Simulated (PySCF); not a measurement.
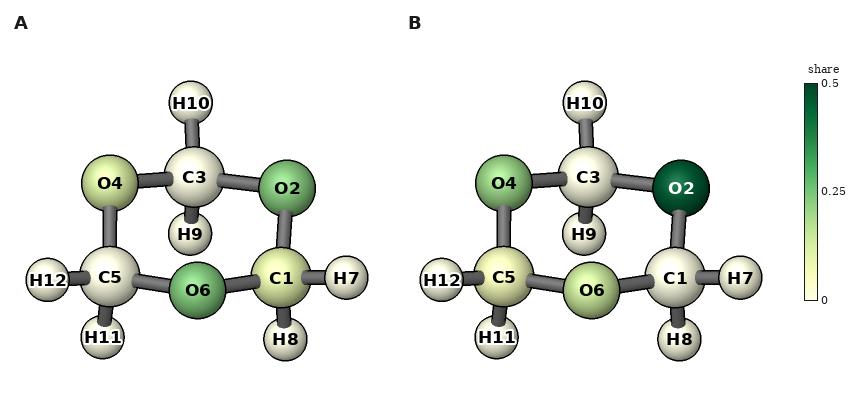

Each panel colours the atoms by their Löwdin share in one orbital (up to four of the largest shares; other atoms are shown as zero). Geometry: a frame of a GFN2-xTB molecular-dynamics simulation, not a minimum. Level of theory: PBE0/def2-SVPD (PySCF 2.14.0).

### The panels show the HOMO−2, HOMO, in some order. Which is which?

A: HOMO, −8.10 eV; O6 0.24, O2 0.23, O4 0.12, C1 0.10
B: HOMO−2, −8.86 eV; O2 0.46, O4 0.21, O6 0.14, C5 0.06

Cost: the TDDFT PBE0/def2-SVPD run behind this (12 atoms in its input) took 13 s of wall time on one thread of Intel Xeon 6975P-C, with a peak memory of 0.73 GiB. The host was shared with other jobs, which can slow a run.
